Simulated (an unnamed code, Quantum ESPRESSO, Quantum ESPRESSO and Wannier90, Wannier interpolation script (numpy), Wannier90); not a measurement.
## free-standing square Rh monolayer, spacing 2.74 A: anomalous Hall and Nernst conductivities from Wannier functions

Wanted: a Wannier model of free-standing square Rh monolayer, spacing 2.74 A with spin–orbit coupling, checked against the run, and its Hall response.

Program: Quantum ESPRESSO and Wannier90. Level of theory: PBE, plane waves, spinors with spin–orbit coupling; Wannier interpolation. Results are calculated unless marked as measured.

### Step 1. The starting structure

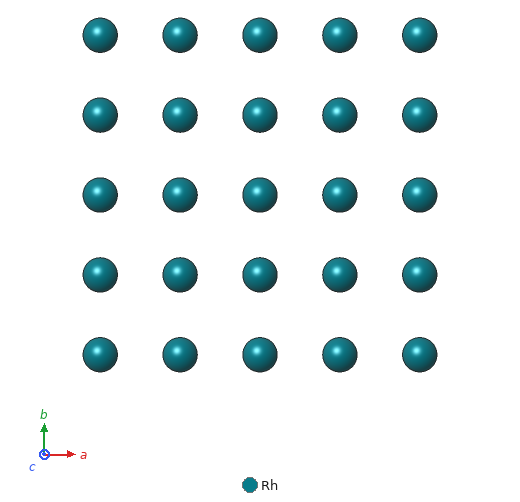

The starting structure, seen from above (rhodium blue). 4×4×1 cells are drawn. Some periodic images of atoms are drawn too.

The cell holds 1 atom: 1 Rh. Its edges and angles: a = 2.740 Å, b = 2.740 Å, c = 14.000 Å, α = 90.0°, β = 90.0°, γ = 90.0°. model lattice. Vacuum lies along c.

 

### Step 2. SCF on spinors

Without spin–orbit coupling the anomalous Hall conductivity of a collinear magnet vanishes, so the run uses two-component states. It also sets the energy scale for the windows of the Wannier step. With the coupling on, the direction of the moments lowers the symmetry and decides which components may be finite.

Starting order: parallel moments, majority spin along (0.00, 0.00, 1.00).

The input, scf.in:

```
&control
  calculation = 'scf', prefix = 'w', outdir = './tmp', pseudo_dir = './pseudo'
/
&system
  ibrav = 0, nat = 1, ntyp = 1
  ecutwfc = 75
  occupations = 'smearing', smearing = 'fd', degauss = 0.003675
  nbnd = 29
  noncolin = .true., lspinorb = .true.
  starting_magnetization(1) = 0.088, angle1(1) = 0.0000, angle2(1) = 0.0000
/
&electrons
  conv_thr = 1e-09, mixing_beta = 0.4, mixing_mode = 'plain', electron_maxstep = 100
/
CELL_PARAMETERS angstrom
 2.74000000 0.00000000 0.00000000
 0.00000000 2.74000000 0.00000000
 0.00000000 0.00000000 14.00000000
ATOMIC_SPECIES
 Rh 1.0 Rh.upf
ATOMIC_POSITIONS crystal
 Rh 0.00000000 0.00000000 0.50000000
K_POINTS automatic
 8 8 1 0 0 0
```

The run is started by

```
OMP_NUM_THREADS=1 mpirun -n 2 pw.x -nk 2 -in scf.in > scf.out
```

The log of the run:

```text
[excerpt: banner, timings and solver notes left out]
Program PWSCF v.7.5 starts
     bravais-lattice index     =            0
     lattice parameter (alat)  =       5.1778  a.u.
     unit-cell volume          =     709.2931 (a.u.)^3
     number of atoms/cell      =            1
     number of atomic types    =            1
     number of electrons       =        17.00
     number of Kohn-Sham states=           29
     kinetic-energy cutoff     =      75.0000  Ry
     charge density cutoff     =     300.0000  Ry
     scf convergence threshold =      1.0E-09
     mixing beta               =       0.4000
     number of iterations used =            8  plain     mixing
     Exchange-correlation= PBE
                           (   1   4   3   4   0   0   0)
     Noncollinear calculation with spin-orbit
     celldm(1)=   5.177850  celldm(2)=   0.000000  celldm(3)=   0.000000
     celldm(4)=   0.000000  celldm(5)=   0.000000  celldm(6)=   0.000000
     crystal axes: (cart. coord. in units of alat)
               a(1) = (   1.000000   0.000000   0.000000 )
               a(2) = (   0.000000   1.000000   0.000000 )
               a(3) = (   0.000000   0.000000   5.109489 )
     reciprocal axes: (cart. coord. in units 2 pi/alat)
               b(1) = (  1.000000  0.000000  0.000000 )
               b(2) = (  0.000000  1.000000  0.000000 )
               b(3) = (  0.000000  0.000000  0.195714 )
     PseudoPot. # 1 for Rh read from file:
     ./pseudo/Rh.upf
     Pseudo is Norm-conserving + core correction, Zval = 17.0
     Generated using ONCVPSP code by D. R. Hamann
     atomic species   valence    mass     pseudopotential
     Rh               17.00     1.00000     Rh( 1.00)
     16 Sym. Ops., with inversion, found
   Cartesian axes
     site n.     atom                  positions (alat units)
         1        Rh     tau(   1) = (   0.0000000   0.0000000   2.5547445  )
     number of k points=    15  Fermi-Dirac smearing, width (Ry)=  0.0037
                       cart. coord. in units 2pi/alat
        k(    1) = (   0.0000000   0.0000000   0.0000000), wk =   0.0156250
        k(    2) = (   0.0000000   0.1250000   0.0000000), wk =   0.0625000
        k(    3) = (   0.0000000   0.2500000   0.0000000), wk =   0.0625000
        k(    4) = (   0.0000000   0.3750000   0.0000000), wk =   0.0625000
        k(    5) = (   0.0000000  -0.5000000   0.0000000), wk =   0.0312500
        k(    6) = (   0.1250000   0.1250000   0.0000000), wk =   0.0625000
        k(    7) = (   0.1250000   0.2500000   0.0000000), wk =   0.1250000
        k(    8) = (   0.1250000   0.3750000   0.0000000), wk =   0.1250000
[... cut ...]
          k = 0.2500-0.5000 0.0000 (  7814 PWs)   bands (ev):
   -79.8589 -78.8201 -50.2371 -49.8710 -46.7040 -46.1921 -45.6679 -45.6656
    -4.5557  -4.1731  -3.6837  -3.2741  -3.1614  -3.0847  -2.3881  -2.2464
    -2.0142  -1.2860   2.8713   3.0995   3.9242   4.4131   6.6177   6.9966
     8.2866   8.3521   9.3053   9.3259   9.5200
          k = 0.3750 0.3750 0.0000 (  7790 PWs)   bands (ev):
   -79.8529 -78.8139 -50.2536 -49.8814 -46.7337 -46.1939 -45.7074 -45.6686
    -5.0327  -4.2075  -3.8560  -3.6155  -2.9564  -2.6721  -2.4999  -1.6365
    -1.4448  -0.9763   2.0451   2.3525   6.7573   6.9421   7.1053   7.2880
     8.7876   8.7897  10.1856  10.1870  10.2589
          k = 0.3750-0.5000 0.0000 (  7800 PWs)   bands (ev):
   -79.8487 -78.8095 -50.2665 -49.8896 -46.7550 -46.2010 -45.7289 -45.6693
    -5.2687  -4.4443  -3.9784  -3.6344  -3.0439  -2.6951  -2.4313  -1.3534
    -1.1315  -0.4342   4.4012   4.6407   4.6907   5.0222   8.3431   8.7512
     9.3894   9.4143  10.6751  10.7287  10.7681
          k =-0.5000-0.5000 0.0000 (  7804 PWs)   bands (ev):
   -79.8445 -78.8051 -50.2791 -49.8976 -46.7761 -46.2066 -45.7515 -45.6702
    -5.5254  -4.7084  -3.9574  -3.7889  -3.0128  -2.8162  -2.3559  -1.2188
    -0.3860   0.3788   5.1193   5.3140   5.5455   5.7373   9.2742   9.7258
     9.8890  10.2482  10.2489  10.3143  10.5133
     the Fermi energy is    -1.6253 ev
!    total energy              =    -234.39161265 Ry
     estimated scf accuracy    <          1.5E-10 Ry
     smearing contrib. (-TS)   =      -0.00113524 Ry
     internal energy E=F+TS    =    -234.39047742 Ry
     The total energy is F=E-TS. E is the sum of the following terms:
     one-electron contribution =    -551.78007233 Ry
     hartree contribution      =     274.06605494 Ry
     xc contribution           =     -37.62892292 Ry
     ewald contribution        =      80.95246290 Ry
     total magnetization       =    -0.00     0.00     1.40 Bohr mag/cell
     absolute magnetization    =     1.45 Bohr mag/cell
     convergence has been achieved in  12 iterations
     XML data file, charge density, pseudopotentials, collected wavefunctions
     Called by init_run:
     Called by electrons:
     Called by c_bands:
     Called by *egterg:
     Called by h_psi:
                                        0.00s GPU  (     421 calls)
     General routines
     Parallel routines
=------------------------------------------------------------------------------=
   JOB DONE.
=------------------------------------------------------------------------------=
=------------------------------------------------------------------------------=
   JOB DONE.
=------------------------------------------------------------------------------=
```

Elapsed: 70 s, on 2 MPI ranks of Arm Neoverse V1, shared host; 2.3 min of CPU time.

Read from the output:

- Fermi energy: -1.625 eV
- magnetization: 0, 0, 1.4 μB
- absolute magnetization: 1.45 μB

Spin moment in the sphere by atom:

| atom | x (μB) | y (μB) | z (μB) | size |
| --- | --- | --- | --- | --- |
| Rh1 | 0.00 | 0.00 | 1.34 | 1.34 |

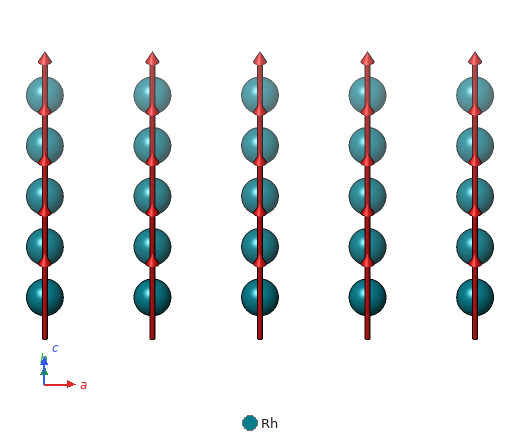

Spin moment in the sphere as arrows, the longest 1.34 μB. 4×4×1 cells are drawn. Some periodic images of atoms are drawn too.

The run ends ferromagnetic, in the typed pattern.

### Step 3. Reference path

A path that lies mostly off the mesh serves as the test of the interpolation.

The input, bands.in:

```
&control
  calculation = 'bands', prefix = 'w', outdir = './tmp', pseudo_dir = './pseudo', verbosity = 'low'
/
&system
  ibrav = 0, nat = 1, ntyp = 1
  ecutwfc = 75
  occupations = 'smearing', smearing = 'fd', degauss = 0.003675
  nbnd = 29
  noncolin = .true., lspinorb = .true.
  starting_magnetization(1) = 0.088, angle1(1) = 0.0000, angle2(1) = 0.0000
/
&electrons
  conv_thr = 1e-09, mixing_beta = 0.4, mixing_mode = 'plain', electron_maxstep = 100, diago_full_acc = .true.
/
CELL_PARAMETERS angstrom
 2.74000000 0.00000000 0.00000000
 0.00000000 2.74000000 0.00000000
 0.00000000 0.00000000 14.00000000
ATOMIC_SPECIES
 Rh 1.0 Rh.upf
ATOMIC_POSITIONS crystal
 Rh 0.00000000 0.00000000 0.50000000
K_POINTS crystal_b
4
 0.00000000 0.00000000 0.00000000 10
 0.00000000 0.50000000 0.00000000 10
 0.50000000 0.50000000 0.00000000 10
 0.00000000 0.00000000 0.00000000 10
```

The run is started by

```
OMP_NUM_THREADS=1 mpirun -n 2 pw.x -nk 2 -in bands.in > bands.out
```

The log of the run:

```text
[excerpt: banner, timings and solver notes left out]
[banner, memory and clock lines left out]
     bravais-lattice index     =            0
     lattice parameter (alat)  =       5.1778  a.u.
     unit-cell volume          =     709.2931 (a.u.)^3
     number of atoms/cell      =            1
     number of atomic types    =            1
     number of electrons       =        17.00
     number of Kohn-Sham states=           29
     kinetic-energy cutoff     =      75.0000  Ry
     charge density cutoff     =     300.0000  Ry
     Exchange-correlation= PBE
[...]
-1.7671  -1.3530  -1.1152  -0.5246   0.3630   0.6029   3.3903   3.3969
     4.4762   4.4863   5.0436   5.1054   7.9757
          k = 0.0000 0.0000 0.0000 (  7761 PWs)   bands (ev):
   -79.9025 -78.8650 -50.1015 -49.7886 -46.4736 -46.1091 -45.6541 -45.4361
    -5.8136  -5.4980  -5.3404  -4.7702  -3.4096  -2.6235  -2.2291  -2.1640
    -1.6931  -1.2137  -1.0139  -0.4445   0.1481   0.3322   3.2936   3.3006
     4.3604   4.3737   4.9505   5.0132   7.8609
     XML data file, pseudopotentials, collected wavefunctions
                                        0.00s GPU  (    1060 calls)
                                        0.00s GPU  (    1060 calls)
```

The job ended after 92 s (2 MPI ranks; 3.1 min of CPU time).

### Step 4. States on the Wannier mesh

This interface needs every point of a uniform mesh, without symmetry, and many empty states for the outer window.

The input, nscf.in:

```
&control
  calculation = 'nscf', prefix = 'w', outdir = './tmp', pseudo_dir = './pseudo', verbosity = 'low'
/
&system
  ibrav = 0, nat = 1, ntyp = 1
  ecutwfc = 75
  occupations = 'smearing', smearing = 'fd', degauss = 0.003675
  nbnd = 89
  noncolin = .true., lspinorb = .true.
  starting_magnetization(1) = 0.088, angle1(1) = 0.0000, angle2(1) = 0.0000
  nosym = .true., noinv = .true.
/
&electrons
  conv_thr = 1e-09, mixing_beta = 0.4, mixing_mode = 'plain', electron_maxstep = 100, diago_full_acc = .true.
/
CELL_PARAMETERS angstrom
 2.74000000 0.00000000 0.00000000
 0.00000000 2.74000000 0.00000000
 0.00000000 0.00000000 14.00000000
ATOMIC_SPECIES
 Rh 1.0 Rh.upf
ATOMIC_POSITIONS crystal
 Rh 0.00000000 0.00000000 0.50000000
K_POINTS crystal
25
 0.0000000000 0.0000000000 0.0000000000 0.04000000
 0.0000000000 0.2000000000 0.0000000000 0.04000000
 0.0000000000 0.4000000000 0.0000000000 0.04000000
 ... (the rest of the uniform mesh)
```

The run is started by

```
OMP_NUM_THREADS=1 mpirun -n 2 pw.x -nk 2 -in nscf.in > nscf.out
```

The log of the run:

```text
[excerpt: banner, timings and solver notes left out]
[banner, memory and clock lines left out]
     bravais-lattice index     =            0
     lattice parameter (alat)  =       5.1778  a.u.
     unit-cell volume          =     709.2931 (a.u.)^3
     number of atoms/cell      =            1
     number of atomic types    =            1
     number of electrons       =        17.00
     number of Kohn-Sham states=           89
     kinetic-energy cutoff     =      75.0000  Ry
     charge density cutoff     =     300.0000  Ry
[...]
21.0226  21.1086  21.3342  21.3786  21.5485  21.5637  21.5911  21.6107
    21.7285  21.7777  22.5984  22.6835  23.5624  23.8292  24.6506  24.9135
    25.0825  25.2670  26.0177  26.1068  26.2381  26.3601  27.2536  27.2635
    27.3346  27.3677  28.4286  28.5224  28.6102  28.7503  29.2406  29.3676
    29.4051
     the Fermi energy is    -1.6574 ev
     (compare with:    -1.6253 eV, computed in scf)
     XML data file, pseudopotentials, collected wavefunctions
                                        0.00s GPU  (     775 calls)
                                        0.00s GPU  (     775 calls)
```

It took 5.6 min on 2 MPI ranks.

### Step 5. The interface to Wannier90

Overlaps between neighbouring points give spreads and the position operator; the spin matrices serve the spin current.

The input, pw2wan.in:

```
&inputpp
  outdir = './tmp', prefix = 'w', seedname = 'w'
  write_mmn = .true., write_amn = .true., write_spn = .true., spn_formatted = .true.
/
```

The run is started by

```
OMP_NUM_THREADS=1 mpirun -n 2 pw2wannier90.x -in pw2wan.in > pw2wannier90.out
```

The log of the run:

```text
[excerpt: banner, timings and solver notes left out]
[banner, memory and clock lines left out]
     Reading nscf_save data
     ./tmp/w.save/
     IMPORTANT: XC functional enforced from input :
     Exchange-correlation= PBE
                           (   1   4   3   4   0   0   0)
     Any further DFT definition will be discarded
     Please, verify this is what you really want
     Reading collected, re-writing distributed wavefunctions
      Spin CASE ( non-collinear )
  Wannier mode is: standalone
  -----------------
  *** Reading nnkp
  -----------------
[...]
0.000000    0.000000    2.554745  1  1  1    1.000000
[... cut ...]
  *** Compute  A projections
  Number of local k points =       25
  AMN calculated
  ---------------
  *** Compute  M
  ---------------
  Number of local k points =       25
  MMN calculated
  ------------------
  *** Compute  Spin
  ------------------
  Number of local k points =       25
  SPIN calculated
  *** Orbital terms are not computed
  *** SHC terms are not computed
  ----------------
  *** Write bands
  ----------------
  *** Plot info is not printed
  *** Parity info is not printed
  ------------
  *** Stop pp
  ------------
     Internal routines:
     Internal routines:
```

Elapsed: 42 s, on 2 MPI ranks.

### Step 6. Wannier90

The subspace is chosen for smoothness across the zone with the frozen states kept; with no localisation steps the functions are the projections of the trial orbitals on that subspace.

The input, w.win:

```
num_wann = 18
num_bands = 81
exclude_bands = 1-8
dis_win_max = 26.57
dis_froz_max = 1.37
dis_num_iter = 40
dis_conv_tol = 1e-7
dis_mix_ratio = 0.8
num_iter = 0
conv_tol = 1e-6
conv_window = 4
num_print_cycles = 50
guiding_centres = true
spinors = true
spn_formatted = true
write_u_matrices = true
begin projections
f=0.000000,0.000000,0.500000:s;p;d
end projections
begin unit_cell_cart
ang
 2.74000000 0.00000000 0.00000000
 0.00000000 2.74000000 0.00000000
 0.00000000 0.00000000 14.00000000
end unit_cell_cart
begin atoms_frac
Rh 0.00000000 0.00000000 0.50000000
end atoms_frac
mp_grid = 5 5 1
begin kpoints
 0.0000000000 0.0000000000 0.0000000000
 0.0000000000 0.2000000000 0.0000000000
 0.0000000000 0.4000000000 0.0000000000
 ... (the rest of the uniform mesh)
end kpoints
```

The run is started by

```
OMP_NUM_THREADS=1 mpirun -n 2 wannier90.x w > wannier90.out
```

The log of the run:

```text
[excerpt: banners, tables of k-points and intermediate centres left out]
                                    SYSTEM
                                    ------
                              Lattice Vectors (Ang)
                    a_1     2.740000   0.000000   0.000000
                    a_2     0.000000   2.740000   0.000000
                    a_3     0.000000   0.000000  14.000000
                   Unit Cell Volume:     105.10640  (Ang^3)
                        Reciprocal-Space Vectors (Ang^-1)
                    b_1     2.293133   0.000000   0.000000
                    b_2     0.000000   2.293133   0.000000
                    b_3     0.000000   0.000000   0.448799
 *----------------------------------------------------------------------------*
 |   Site       Fractional Coordinate          Cartesian Coordinate (Ang)     |
 +----------------------------------------------------------------------------+
 | rh   1   0.00000   0.00000   0.50000   |    0.00000   0.00000   7.00000    |
 *----------------------------------------------------------------------------*
                                ------------
                                K-POINT GRID
                                ------------
[... cut ...]
 Final State
  WF centre and spread    1  ( -0.000000, -0.000000,  7.000000 )     2.18241039
  WF centre and spread    2  (  0.000000, -0.000000,  7.000000 )     2.22982754
  WF centre and spread    3  ( -0.000000,  0.000000,  7.000000 )     2.51717809
  WF centre and spread    4  ( -0.000000,  0.000000,  7.000000 )     2.58756893
  WF centre and spread    5  ( -0.000000, -0.000000,  7.000000 )     2.59192451
  WF centre and spread    6  (  0.000000,  0.000000,  7.000000 )     2.64191994
  WF centre and spread    7  (  0.000000,  0.000000,  7.000000 )     2.59192451
  WF centre and spread    8  ( -0.000000,  0.000000,  7.000000 )     2.64191994
  WF centre and spread    9  (  0.000000, -0.000000,  7.000000 )     0.80984814
  WF centre and spread   10  (  0.000000, -0.000000,  7.000000 )     0.85188980
  WF centre and spread   11  ( -0.000000,  0.000000,  7.000000 )     0.82668510
  WF centre and spread   12  ( -0.000000, -0.000000,  7.000000 )     0.86706066
  WF centre and spread   13  ( -0.000000,  0.000000,  7.000000 )     0.82668510
  WF centre and spread   14  (  0.000000,  0.000000,  7.000000 )     0.86706066
  WF centre and spread   15  ( -0.000000,  0.000000,  7.000000 )     0.72001788
  WF centre and spread   16  (  0.000000, -0.000000,  7.000000 )     0.72752083
  WF centre and spread   17  (  0.000000,  0.000000,  7.000000 )     0.78861811
  WF centre and spread   18  ( -0.000000,  0.000000,  7.000000 )     0.82085833
  Sum of centres and spreads ( -0.000000,  0.000000,126.000000 )    28.09091848
         Spreads (Ang^2)       Omega I      =    17.406386731
        ================       Omega D      =     0.000646298
                               Omega OD     =    10.683885450
    Final Spread (Ang^2)       Omega Total  =    28.090918480
 Writing checkpoint file w.chk... done
 *---------------------------------------------------------------------------*
 |                               PLOTTING                                    |
 *---------------------------------------------------------------------------*
 *===========================================================================*
 *===========================================================================*
 All done: wannier90 exiting
```

Hardware: 2 MPI ranks.

Wannier90's subspace iteration was stopped at its cap, which is common practice; the check of the interpolation is the first test of the model.

This step gave:

* gauge-invariant spread: 17.41 Å²
* diagonal spread: 6.46e-4 Å²
* off-diagonal spread: 10.68 Å²
* total spread: 28.09 Å²

[end of part 1 of 3]

[Logs and program files are shortened in this print: banners, set-up blocks, solver, clock and traceback lines can be left out without a mark of their own.]

[Logs are printed without paths, hosts, clocks, repeated set-up lines and the standing remarks that a program may print on its own settings, such as how far it seeks lower states.]

[Hosts, paths, dates, database ids (printed as entryN), source tags and the programs' standing remarks are cut or masked in the printed files.]

[Where a cell is said to come from a database of computed structures, the database is the Materials Project.]

[Lattice constants of own cells that a recipe calls measured were typed without a cited source.]
